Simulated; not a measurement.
Nudged elastic band, with input and output: HfSiH4OF4

- system: HfSiH4OF4
- method: RKS PBE0-D4/def2-SVP

One setting was made poor on purpose. It belongs to a series of runs on one base structure; here: band between the two ends. Figures and captions count atoms from 1; the log counts them from 0 in places.

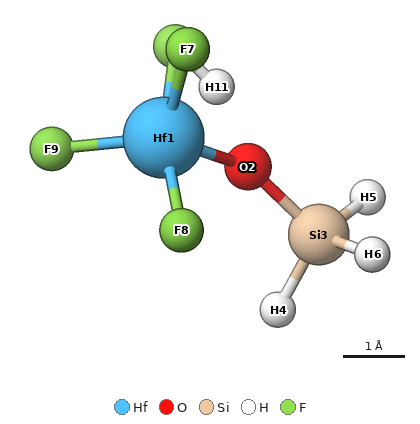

Fig. 1: The starting structure (ball-and-stick view, seen at a tilt; atoms are numbered from 1 in the order of the input). Sticks mark near contacts.

Input:
```yaml
crystal:
  periodic: [false, false, false]
  atoms:
    - { symbol: Hf, position_ang: [0.052865, -0.189172, 0.052476] }
    - { symbol: O, position_ang: [-0.365935, -0.658108, 1.979084] }
    - { symbol: Si, position_ang: [-1.342539, -0.329458, 3.308589] }
    - { symbol: H, position_ang: [-2.711795, -0.863166, 3.060118] }
    - { symbol: H, position_ang: [-0.743437, -1.002497, 4.496905] }
    - { symbol: H, position_ang: [-1.400378, 1.142759, 3.529657] }
    - { symbol: F, position_ang: [1.672998, 0.759242, -0.290753] }
    - { symbol: F, position_ang: [-1.272247, 1.168807, -0.120415] }
    - { symbol: F, position_ang: [-0.458964, -1.437614, -1.296991] }
    - { symbol: F, position_ang: [1.353678, -1.880232, 0.970699] }
    - { symbol: H, position_ang: [0.774655, -1.667562, 1.736132] }
basis:
  gaussian: { orbitals: def2-SVP }
hamiltonian:
  xc: pbe0
  dispersion: d4
neb:
  order_check: false
  images: 7
  f_tol: 0.05
  max_iterations: 60
  initial_path: linear
  final_atoms:
    - { symbol: Hf, position_ang: [0.34689697, -0.27213772, 0.0182104] }
    - { symbol: O, position_ang: [-0.24086819, -1.08891997, 2.10039094] }
    - { symbol: Si, position_ang: [-1.41054479, -0.39592916, 3.16215423] }
    - { symbol: H, position_ang: [-2.68264635, -0.29446928, 2.41245344] }
    - { symbol: H, position_ang: [-1.51999031, -1.37425188, 4.28167313] }
    - { symbol: H, position_ang: [-0.92274439, 0.90925465, 3.67035078] }
    - { symbol: F, position_ang: [0.95854397, 0.71124728, -1.50343952] }
    - { symbol: F, position_ang: [-0.76516569, 1.10124204, 0.81744875] }
    - { symbol: F, position_ang: [-0.63179752, -1.71683991, -0.76600654] }
    - { symbol: F, position_ang: [2.04654515, -0.81735692, 0.74498603] }
    - { symbol: H, position_ang: [0.38067216, -1.71884014, 2.48727934] }
```

Run as:
```bash
dft run input.yaml --threads 4 --pin off --max-ram 5120MiB --backend cpu --events-out ev --progress --plain --runs-dir out
```

The program's output:
```
Engine: dft, x86_64-unknown-linux-gnu
Functional definition: PBE0
  parameter a = 0.25
  parameter kappa = 0.804
  parameter beta = 0.06672455060314922
  exchange = (1 - a)*pbe_x(kappa = kappa, mu = beta*pi^2/3) + a*exact_x
  correlation = pbe_c(beta = beta)
1422 factors; integrals over basis functions are off by at most 3.5e-4 eV
mean field evaluation 1: about -22135.8271 eV, gradient 7.6e1 eV
mean field evaluation 2: about -22108.0206 eV, gradient 1.5e2 eV
mean field evaluation 4: about -22145.2031 eV, gradient 5.5e0 eV
mean field evaluation 8: about -22145.2976 eV, gradient 8.1e-2 eV
mean field evaluation 16: about -22145.2976 eV, gradient 4.9e-5 eV
mean field -22145.29762273 eV, -813.8246770133 hartree, gradient 4.9e-5 eV, S^2 0.000000; 0 other end points of the search recorded, 0 dependent functions left out
the calculation of the forces begins
reference -22145.29768234 eV, -813.8246792042 hartree; 37, 37 occupied and 103, 103 virtual orbitals, 1422 factors
1423 factors; integrals over basis functions are off by at most 7.9e-4 eV
mean field evaluation 32: about -22145.9312 eV, gradient 6.2e-5 eV
mean field -22145.93116366 eV, -813.8479592133 hartree, gradient 6.2e-5 eV, S^2 0.000000; 0 other end points of the search recorded, 0 dependent functions left out
[... from here on the field's lines of each further geometry are left out, up to the last ...]
NEB iter   1: max|band force component| = 5.266e0 eV/Å  barrier→ = 1.2196 eV  barrier← = 1.8575 eV  Δτ_max = 0.2000 Å  (241 SCF iters)
NEB iter   2: max|band force component| = 2.620e0 eV/Å  barrier→ = 0.0879 eV  barrier← = 0.7258 eV  Δτ_max = 0.2000 Å  (236 SCF iters)
NEB iter   3: max|band force component| = 5.573e0 eV/Å  barrier→ = 0.0549 eV  barrier← = 0.6927 eV  Δτ_max = 0.0977 Å  (219 SCF iters)
NEB iter   4: max|band force component| = 1.299e0 eV/Å  barrier→ = 0.0144 eV  barrier← = 0.6522 eV  Δτ_max = 0.0304 Å  (212 SCF iters)
NEB iter   5: max|band force component| = 8.030e-1 eV/Å  barrier→ = 0.0118 eV  barrier← = 0.6497 eV  Δτ_max = 0.1234 Å  (218 SCF iters)
NEB iter   6: max|band force component| = 1.823e0 eV/Å  barrier→ = 0.0113 eV  barrier← = 0.6491 eV  Δτ_max = 0.0609 Å  (210 SCF iters)
NEB iter   7: max|band force component| = 3.919e-1 eV/Å  barrier→ = 0.0107 eV  barrier← = 0.6486 eV  CI = image 1  Δτ_max = 0.1123 Å  (213 SCF iters)
NEB iter   8: max|band force component| = 1.860e-1 eV/Å  barrier→ = 0.0096 eV  barrier← = 0.6475 eV  CI = image 1  Δτ_max = 0.0793 Å  (207 SCF iters)
NEB iter   9: max|band force component| = 1.592e-1 eV/Å  barrier→ = 0.0094 eV  barrier← = 0.6473 eV  CI = image 1  Δτ_max = 0.1246 Å  (207 SCF iters)
NEB iter  10: max|band force component| = 2.142e-1 eV/Å  barrier→ = 0.0093 eV  barrier← = 0.6471 eV  CI = image 1  Δτ_max = 0.0419 Å  (210 SCF iters)
NEB iter  11: max|band force component| = 1.812e-1 eV/Å  barrier→ = 0.0092 eV  barrier← = 0.6471 eV  CI = image 1  Δτ_max = 0.0618 Å  (208 SCF iters)
NEB iter  12: max|band force component| = 7.031e-2 eV/Å  barrier→ = 0.0092 eV  barrier← = 0.6470 eV  CI = image 1  Δτ_max = 0.0232 Å  (201 SCF iters)
the calculation of the forces begins
reference -22145.91823280 eV, -813.8474840128 hartree; 37, 37 occupied and 103, 103 virtual orbitals, 1423 factors
1422 factors; integrals over basis functions are off by at most 5.4e-4 eV
mean field -22145.28835444 eV, -813.8243364101 hartree, gradient 1.8e-5 eV, S^2 0.000000; 1 other end points of the search recorded, 0 dependent functions left out
the calculation of the forces begins
reference -22145.28841390 eV, -813.8243385951 hartree; 37, 37 occupied and 103, 103 virtual orbitals, 1422 factors
NEB iter  13: max|band force component| = 2.057e-2 eV/Å  barrier→ = 0.0092 eV  barrier← = 0.6470 eV  CI = image 1  Δτ_max = 0.0000 Å  (409 SCF iters)
```

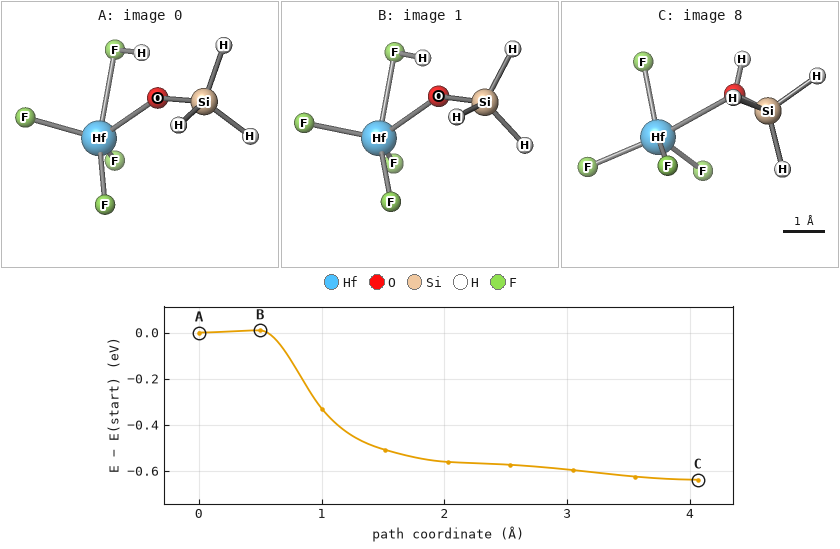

Fig. 2: Images of the last band (counted from 0; ball-and-stick, seen at a tilt) above the energy along the path; the line is a cubic interpolation that uses the forces. The highest image is number 1, 0.009 eV above the start and 0.647 eV above the end (the climbing image); the end lies 0.638 eV below the start. The path is 4.06 Å long. The band converged in 13 iterations.

```
Total energy: -22145.48287402 eV, -813.8314848727 hartree
Atom 0 at     0.107401    -0.261516     0.035424 Å, force    -0.008652    -0.003475     0.000218 eV/Å
Atom 1 at    -0.309423    -0.695127     2.019394 Å, force    -0.001253     0.009300    -0.000908 eV/Å
Atom 2 at    -1.352915    -0.330795     3.293539 Å, force    -0.001547    -0.003107     0.001553 eV/Å
Atom 3 at    -2.742712    -0.699443     2.905480 Å, force    -0.000098     0.002246     0.000019 eV/Å
Atom 4 at    -0.918669    -1.126791     4.475919 Å, force     0.000722     0.001335    -0.000518 eV/Å
Atom 5 at    -1.269373     1.125883     3.590863 Å, force     0.000335     0.000270     0.000135 eV/Å
Atom 6 at     1.615718     0.819277    -0.400319 Å, force     0.002615     0.001400     0.001050 eV/Å
Atom 7 at    -1.327316     0.993452    -0.036133 Å, force    -0.000932     0.000343    -0.001250 eV/Å
Atom 8 at    -0.376599    -1.509341    -1.321541 Å, force     0.000358     0.001324    -0.000669 eV/Å
Atom 9 at     1.402791    -1.771599     1.045665 Å, force     0.020462    -0.002626    -0.011936 eV/Å
Atom 10 at     0.729998    -1.501001     1.817210 Å, force    -0.012010    -0.007009     0.012306 eV/Å
Dipole moment:    -0.136386    -0.125825     0.610430 e Å
this run last wrote the band of iteration 13 to [file]
```

The last band as extended XYZ (Å, eV, eV/Å):
```
11
Properties=species:S:1:pos:R:3:forces:R:3 image=0 energy=-22145.49199
Hf    0.0529   -0.1892    0.0525   -0.0191   0.0152   0.0158
O    -0.3659   -0.6581    1.9791    0.0030  -0.0121   0.0022
Si   -1.3425   -0.3295    3.3086    0.0151  -0.0058  -0.0169
H    -2.7118   -0.8632    3.0601   -0.0039   0.0022  -0.0018
H    -0.7434   -1.0025    4.4969   -0.0026   0.0016  -0.0023
H    -1.4004    1.1428    3.5297    0.0013   0.0038   0.0001
F     1.6730    0.7592   -0.2908    0.0058  -0.0011   0.0016
F    -1.2722    1.1688   -0.1204   -0.0008  -0.0006   0.0002
F    -0.4590   -1.4376   -1.2970    0.0031  -0.0084   0.0001
F     1.3537   -1.8802    0.9707    0.0018  -0.0027  -0.0114
H     0.7747   -1.6676    1.7361   -0.0037   0.0080   0.0123
11
Properties=species:S:1:pos:R:3:forces:R:3 image=1 energy=-22145.48281
Hf    0.1074   -0.2615    0.0354   -0.0087  -0.0035   0.0002
O    -0.3094   -0.6951    2.0194   -0.0013   0.0093  -0.0009
Si   -1.3529   -0.3308    3.2935   -0.0015  -0.0031   0.0016
H    -2.7427   -0.6994    2.9055   -0.0001   0.0022   0.0000
H    -0.9187   -1.1268    4.4759    0.0007   0.0013  -0.0005
H    -1.2694    1.1259    3.5909    0.0003   0.0003   0.0001
F     1.6157    0.8193   -0.4003    0.0026   0.0014   0.0010
F    -1.3273    0.9935   -0.0361   -0.0009   0.0003  -0.0013
F    -0.3766   -1.5093   -1.3215    0.0004   0.0013  -0.0007
F     1.4028   -1.7716    1.0457    0.0205  -0.0026  -0.0119
H     0.7300   -1.5010    1.8172   -0.0120  -0.0070   0.0123
11
Properties=species:S:1:pos:R:3:forces:R:3 image=2 energy=-22145.82545
Hf    0.2475   -0.3463   -0.0256    0.1809  -0.1161  -0.0986
O    -0.2820   -0.7263    2.0649    0.0497  -0.0607   0.0546
Si   -1.3846   -0.3295    3.3107   -0.0202  -0.0031   0.0477
H    -2.7455   -0.7229    2.8678    0.0122  -0.0090  -0.0214
H    -0.9485   -1.1122    4.4962   -0.0099  -0.0027   0.0276
H    -1.2957    1.1311    3.5556    0.0202   0.0000  -0.0184
F     1.6380    0.8713   -0.4826    0.0238   0.0670  -0.1348
F    -1.2594    0.8630    0.0736    0.0958  -0.1558   0.1902
F    -0.3384   -1.5095   -1.4142   -0.0057   0.0328  -0.1483
F     1.4395   -1.6994    0.8947    0.0273   0.0818  -0.2609
H     0.4881   -1.3764    2.0844   -0.3741   0.1657   0.3624
11
Properties=species:S:1:pos:R:3:forces:R:3 image=3 energy=-22146.00015
Hf    0.3129   -0.3833   -0.0291    0.0204  -0.0094  -0.0006
O    -0.2324   -0.7889    2.1130    0.0176  -0.0162   0.0144
Si   -1.4220   -0.3045    3.2588   -0.0130   0.0112  -0.0086
H    -2.7539   -0.7218    2.7602    0.0009   0.0093  -0.0280
H    -1.0531   -1.0450    4.4972   -0.0278   0.0190   0.0009
H    -1.3201    1.1602    3.4571    0.0074   0.0095  -0.0288
F     1.5748    0.9370   -0.5797   -0.0217   0.0174  -0.0351
F    -1.2428    0.7319    0.3116    0.0033  -0.0401   0.0870
F    -0.3193   -1.4344   -1.4898   -0.0089   0.0283  -0.0297
F     1.5588   -1.6777    0.7690    0.0324  -0.0062  -0.0524
H     0.4560   -1.4306    2.3572   -0.0106  -0.0228   0.0808
11
Properties=species:S:1:pos:R:3:forces:R:3 image=4 energy=-22146.05277
Hf    0.3401   -0.3961    0.0243   -0.0129   0.0091   0.0196
O    -0.1525   -0.8831    2.1640    0.0173  -0.0091   0.0043
Si   -1.4420   -0.2903    3.1550   -0.0054  -0.0091  -0.0127
H    -2.7342   -0.6984    2.5589    0.0027   0.0059  -0.0141
H    -1.2187   -0.9933    4.4512   -0.0070   0.0093  -0.0065
H    -1.2976    1.1729    3.3284    0.0105   0.0038  -0.0193
F     1.4680    1.0210   -0.5746   -0.0113   0.0112  -0.0036
F    -1.2428    0.6332    0.5451    0.0040  -0.0043   0.0164
F    -0.3536   -1.3936   -1.4461   -0.0088   0.0012  -0.0012
F     1.6968   -1.6276    0.6888    0.0041  -0.0024  -0.0056
H     0.4953   -1.5017    2.5306    0.0070  -0.0156   0.0228
11
Properties=species:S:1:pos:R:3:forces:R:3 image=5 energy=-22146.06515
Hf    0.3840   -0.3646    0.0577   -0.0065   0.0082  -0.0031
O    -0.1920   -0.9760    2.1512    0.0092  -0.0077  -0.0048
Si   -1.4874   -0.3314    3.1038    0.0069   0.0152   0.0132
H    -2.7676   -0.6390    2.4290   -0.0027  -0.0011  -0.0075
H    -1.3698   -1.0881    4.3842   -0.0083  -0.0075  -0.0135
H    -1.2637    1.1121    3.3485    0.0046  -0.0057  -0.0026
F     1.4080    1.0313   -0.7467   -0.0028  -0.0009  -0.0141
F    -1.1263    0.7391    0.6389    0.0039   0.0074   0.0019
F    -0.3609   -1.4959   -1.2851   -0.0073  -0.0062   0.0113
F     1.8669   -1.3946    0.7788    0.0075   0.0143   0.0115
H     0.4676   -1.5500    2.5652   -0.0045  -0.0159   0.0076
11
Properties=species:S:1:pos:R:3:forces:R:3 image=6 energy=-22146.08790
Hf    0.4325   -0.3182    0.0796   -0.0039   0.0088   0.0017
O    -0.2499   -1.0475    2.1252    0.0072  -0.0066  -0.0005
Si   -1.5322   -0.3813    3.0768    0.0090  -0.0054  -0.0027
H    -2.7962   -0.5802    2.3341   -0.0067   0.0074  -0.0060
H    -1.5070   -1.2056    4.3194   -0.0087  -0.0058  -0.0074
H    -1.2441    1.0355    3.4023    0.0049  -0.0123   0.0088
F     1.3807    0.9892   -0.9410   -0.0065  -0.0079  -0.0268
F    -0.9979    0.8638    0.6847    0.0145   0.0184   0.0008
F    -0.3288   -1.5836   -1.1290   -0.0057  -0.0113   0.0172
F     1.9810   -1.1402    0.9096    0.0072   0.0236   0.0136
H     0.4210   -1.5890    2.5638   -0.0112  -0.0090   0.0015
11
Properties=species:S:1:pos:R:3:forces:R:3 image=7 energy=-22146.11641
Hf    0.4850   -0.2650    0.1033   -0.0008   0.0008  -0.0009
O    -0.2885   -1.0914    2.1049    0.0049  -0.0014   0.0055
Si   -1.5756   -0.4315    3.0484    0.0009  -0.0030  -0.0090
H    -2.8057   -0.5140    2.2299   -0.0042   0.0081  -0.0042
H    -1.6540   -1.3309    4.2346   -0.0090  -0.0052  -0.0042
H    -1.2409    0.9481    3.4762    0.0023  -0.0113   0.0113
F     1.3573    0.9050   -1.1314   -0.0073  -0.0102  -0.0215
F    -0.8595    0.9910    0.7298    0.0114   0.0180   0.0012
F    -0.2948   -1.6460   -0.9617   -0.0027  -0.0057   0.0182
F     2.0626   -0.8975    1.0258    0.0046   0.0204   0.0088
H     0.3730   -1.6248    2.5658    0.0000  -0.0106  -0.0053
11
Properties=species:S:1:pos:R:3:forces:R:3 image=8 energy=-22146.12984
Hf    0.5408   -0.2143    0.1352    0.0023  -0.0022  -0.0046
O    -0.2825   -1.0893    2.1112    0.0015   0.0023   0.0047
Si   -1.6141   -0.4654    3.0129    0.0054  -0.0008   0.0039
H    -2.7777   -0.4079    2.1001   -0.0007  -0.0001  -0.0028
H    -1.8277   -1.4654    4.0978   -0.0022   0.0011  -0.0035
H    -1.2588    0.8516    3.5951    0.0000  -0.0023  -0.0022
F     1.3051    0.8192   -1.2805   -0.0015  -0.0029   0.0027
F    -0.7297    1.0960    0.7913   -0.0042   0.0060   0.0024
F    -0.2572   -1.6878   -0.7878   -0.0012  -0.0005  -0.0019
F     2.1510   -0.6960    1.0784    0.0005   0.0011   0.0000
H     0.3098   -1.6975    2.5718    0.0002  -0.0016   0.0015
```

Key numbers:

| quantity | value |
| --- | --- |
| outcome | converged |
| highest image above the start | 0.009 eV |
| highest image above the end | 0.647 eV |
| hardware | 4 threads of Intel Xeon (Sapphire Rapids), 16 GiB of memory available, shared host |
| wall time | 4.1 min (CPU time 15 min) |
| peak memory | 0.44 GiB |

A deliberately poor setting: straight start. Whether the highest image is a saddle point, and of what order, was not checked.
